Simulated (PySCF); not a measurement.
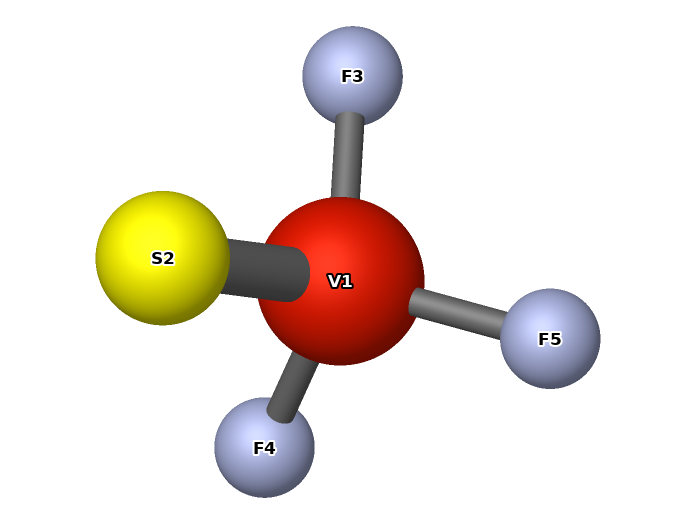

The thickness of each stick grows with its Mayer bond order. Charge 0, singlet. The geometry was computed by an optimisation with PBE/def2-SVP. Method: PBE/def2-SVP (PySCF 2.14.0).

List the Mayer bond orders of V1–S2, V1–F3 (one bond of each equivalent set).

| bond | Mayer order | length (Å) |
| --- | --- | --- |
| V1–S2 | 2.38 | 2.019 |
| V1–F3 | 1.09 | 1.714 |

The search tried a few shapes and spins; others may lie lower.

Cost: the PySCF run behind this (5 atoms in its input) needed 24 s of wall time on 2 threads of AMD EPYC 9R45 (Zen 5). The host was shared, so the time is rough.
